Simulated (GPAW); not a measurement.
# CaSe (honeycomb monolayer): G0W0 with GPAW, start to end, part 2 of 2

Wanted: ground state, empty states, screening and self-energy for CaSe (honeycomb monolayer).

GPAW 26.7.0; LDA and many-body steps on it, plane waves. Known limits of the many-body steps: not at the basis limit; no spin-orbit coupling.

So far. Step 3 (Ground state): The gap is indirect, with the least direct gap 0.16 eV higher. Step 4 (Empty states on the mesh, 6×6×1 mesh, 361 bands): On this mesh the gap is 2.992 eV.

### 5. Screening and self-energy, 6×6×1 mesh, 163 bands, screening to 48 eV

G0W0 replaces the xc potential by the self-energy, built once from these orbitals. Only a window of levels is corrected, while the sums run over the empty bands that the input names.

This step: G0W0 on LDA, plane waves, PAW.

run.py

```python
import json
import numpy as np
from gpaw.mpi import world
from gpaw.response.g0w0 import G0W0

gw = G0W0('full.gpw',
    filename='gw',
    kpts=[0, 4],
    bands=(6, 10),
    ecut=48,
    nbands=163,
    truncation='2D',
    integrate_gamma='sphere',
    q0_correction=True,
    frequencies={'type': 'nonlinear', 'domega0': 0.15, 'omega2': 15.0},
    eta=0.1,
    nblocksmax=True)
gw.calculate()
res = {mode: {k: v for k, v in r.items() if k != 'sigma_eskwn'}
       for mode, r in gw.all_results.items()}

if world.rank == 0:
    with open('result.json', 'w') as f:
        json.dump(res, f, default=lambda x: x.tolist())
```

Command:

```
> mpirun -n 8 gpaw python run.py
```

Numbers of over 12 decimals in the logs are rounded to 6 here.

The log of the run:

```text
Using integrator: PointIntegrator
NonLinearFrequencyDescriptor(from 0.000 to 87.934 eV, 172 points)
Nonperiodic BCs:  [False False  True]
Using integrator: PointIntegrator
NonLinearFrequencyDescriptor(from 0.000 to 87.934 eV, 172 points)
Nonperiodic BCs:  [False False  True]
Applying analytical 2D correction to W:
    Evaluating Gamma point contribution to W on a 15x15x1 grid
  ___  _ _ _
 |   || | | |
 | | || | | |
 |__ ||_____|
 |___|

BZ k-points: Symmetries present (total): 6

  [... matrices ...]
36 k-points: 6 x 6 x 1 Monkhorst-Pack grid + [1/12,1/12,0.000000]
7 k-points in the irreducible part of the Brillouin zone
       k-points in crystal coordinates                weights
   0:     0.00000000    0.00000000    0.00000000          1/36
   1:     0.16666667    0.00000000    0.00000000          6/36
   2:     0.33333333   -0.16666667    0.00000000          6/36
   3:     0.33333333    0.00000000    0.00000000          6/36
   4:     0.33333333    0.33333333    0.00000000          2/36
   5:     0.50000000    0.33333333    0.00000000         12/36
   6:     0.50000000    0.50000000    0.00000000          3/36

Distributing spins, k-points and bands (1 x 2 x 4) over 1 process
Number of blocks: 8

Quasi particle states:
k-points (IBZ indices): [0, 4]
Band range: (6, 10)
  [... matrices ...]
Computational parameters:
Plane wave cut-off: 48 eV
Number of bands: 163
Coulomb cutoff: 2D
Broadening: 0.1 eV

fxc modes: GW
Kernel: RPA
Using full-frequency real axis integration
Summing all q:

Calculating screened Coulomb potential
2D Coulomb truncation
NonLinearFrequencyDescriptor(from 0.000 to 87.934 eV, 172 points)
Removing empty qpoint cache files...

Calculating chi0 body with:
    Ground state adapter containing:
    Number of spins: 1
    Number of kpoints: 36
    Number of irreducible kpoints: 7
    Number of completely occupied states: 8
    Number of partially occupied states: 8
    Occupied states memory: 3.9375 M / cpu

    Linear response parametrization:
    q_c: [1.3877787807814457e-17, 1.3877787807814457e-17, 0.0]
    Number of frequency points: 172
    Planewave cutoff: 48.0
    Number of bands: 163
    Number of planewaves: 175
    Broadening (eta): 0.1
    comm.size: 8
    kncomm.size: 1
    blockcomm.size: 8

    Memory estimate of potentially large arrays:
        chi0_wGG: 10.046959 M / cpu
Integrating chi0 body.

Symmetries of q_c:
    Direct symmetries (Uq -> q): 6
    Indirect symmetries (TUq -> q): 6
In total 12 allowed symmetries.

  [... matrices ...]
7 groups of equivalent kpoints. 80.555556% reduction.

Integral kind: spectral function
Integrating chi0 head and wings.

Symmetries of q_c:
    Direct symmetries (Uq -> q): 6
    Indirect symmetries (TUq -> q): 6
In total 12 allowed symmetries.

  [... matrices ...]
7 groups of equivalent kpoints. 80.555556% reduction.

Integral kind: spectral function wings

Calculating chi0 body with:
    Ground state adapter containing:
    Number of spins: 1
    Number of kpoints: 36
    Number of irreducible kpoints: 7
    Number of completely occupied states: 8
    Number of partially occupied states: 8
[... the further q-points ...]

Results:
f:      Occupation numbers
eps:     KS-eigenvalues [eV]
vxc:     KS vxc [eV]
exx:     Exact exchange [eV]
sigma:   Self-energies [eV]
dsigma:  Self-energy derivatives
Z:       Renormalization factors
qp:      QP-energies [eV]

k-point 0 (0): (0.000, 0.000, 0.000)                GW
band       f     eps     vxc     exx   sigma  dsigma       Z      qp
                                                                   GW
   6   1.000  -3.796 -14.434 -17.071   1.371  -0.317   0.759  -4.757
   7   1.000  -3.432 -11.933 -14.916   1.243  -0.317   0.759  -4.753
   8   0.000  -0.280  -6.360  -2.853  -2.088  -0.188   0.842   0.916
   9   0.000   1.737 -11.291  -5.859  -2.813  -0.264   0.791   3.808

k-point 1 (4): (0.333, 0.333, 0.000)                GW
band       f     eps     vxc     exx   sigma  dsigma       Z      qp
                                                                   GW
   6   1.000  -3.804 -13.411 -16.457   1.429  -0.303   0.767  -5.046
   7   1.000  -3.271 -12.866 -15.595   1.194  -0.276   0.783  -4.473
   8   0.000   0.565 -12.874  -7.082  -2.803  -0.256   0.796   2.944
   9   0.000   0.824 -11.309  -5.550  -2.898  -0.259   0.794   3.095
```

Wall time 43 s (8 MPI ranks of Arm Neoverse V1, shared host); peak memory 2.9 GiB.

This step gave:

```
G0W0 gap on the points computed              : 5.389 eV
least direct G0W0 gap on the computed points : 5.669 eV
Z at the valence top                         : 0.7834
Z at the conduction bottom                   : 0.8420
starting gap on the mesh                     : 2.992 eV
k of the valence top                         : 0.3333, 0.3333, 0
k of the conduction bottom                   : 0, 0, 0
```

The gap on the mesh goes from 2.99 eV to 5.39 eV, a correction of +2.40 eV.

Limits: finite bands, cutoff and mesh; no spin-orbit coupling. v1 is the top filled band, c1 the lowest empty one. Levels before and after the correction, in eV, zero at the valence-band top of each column:

```tsv
	conduction bottom	valence top
Kohn-Sham	2.99	0.00
G0W0	5.39	0.00
```

```tsv
	level	energy (eV)
Kohn-Sham	Γ v2	-0.525
Kohn-Sham	Γ v1	-0.161
Kohn-Sham	Γ c1	2.992
Kohn-Sham	Γ c2	5.008
Kohn-Sham	(0.333 0.333 0) v2	-0.533
Kohn-Sham	(0.333 0.333 0) v1	0.000
Kohn-Sham	(0.333 0.333 0) c1	3.836
Kohn-Sham	(0.333 0.333 0) c2	4.095
G0W0	Γ v2	-0.284
G0W0	Γ v1	-0.279
G0W0	Γ c1	5.389
G0W0	Γ c2	8.282
G0W0	(0.333 0.333 0) v2	-0.572
G0W0	(0.333 0.333 0) v1	0.000
G0W0	(0.333 0.333 0) c1	7.417
G0W0	(0.333 0.333 0) c2	7.569
```

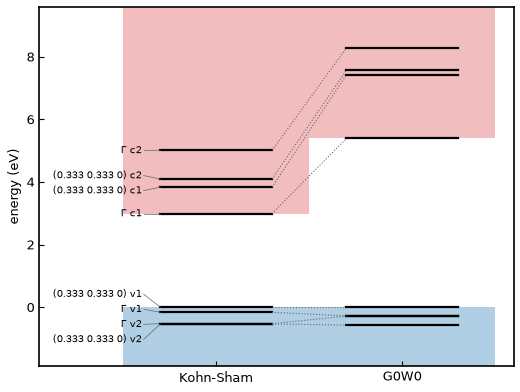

Levels before and after the correction. Shaded: valence and conduction bands.

### 6. Where the time went

Times are wall times on the hardware named with each run. The host was busy with other work, so they are no guide to cost.

```tsv
step	time	share	memory (GiB)
relaxation	29 s	13 %	1.7
ground state	16 s	7 %	1.3
empty states on the mesh	2.2 min	61 %	11
screening and self-energy	43 s	19 %	2.9
```

### 7. What came out

| Property | Result |
| --- | --- |
| LDA gap | 2.99 eV, indirect |
| G0W0 gap on the mesh | 5.39 eV |
| GW settings | 6×6×1 mesh, 163 bands, screening to 48 eV, full frequency, Hilbert transform |
| known limits | not at the basis limit; no spin-orbit coupling |

What this shows: G0W0 moves the gap on the mesh from 2.99 eV to 5.39 eV (+2.40 eV), with Z of 0.78 and 0.84 at the edges. Only 2 of the mesh's irreducible points were corrected, so a valley elsewhere could overtake. The dearest step here is «empty states on the mesh». Bands and cutoff are finite, so the gap is not at the basis limit. The miss can reach some tenths of an eV and take either sign; the mesh is an error of its own. These stock PAW sets were not made for GW; the filled d or f shell of Se lies in the frozen core, which bears on start and correction. In the G0W0 run levels were corrected at 2 k points alone, so a gap called «on the mesh» is the least over those, and an edge elsewhere would be missed. The many-body steps are scalar-relativistic: spin-orbit coupling is not in them.

[Paths, hosts, dates, memory and timing lines, banners, echoed tables and standing remarks are left out of the program output.]

[Logs are printed without paths, hosts, clocks, repeated set-up lines and the standing remarks that a program may print on its own settings, such as how far it seeks lower states.]

[Runs of the session that timed out or met a known fault of the program may be left out.]

[Hosts, paths, dates, database ids (printed as entryN), source tags and the programs' standing remarks are cut or masked in the printed files.]
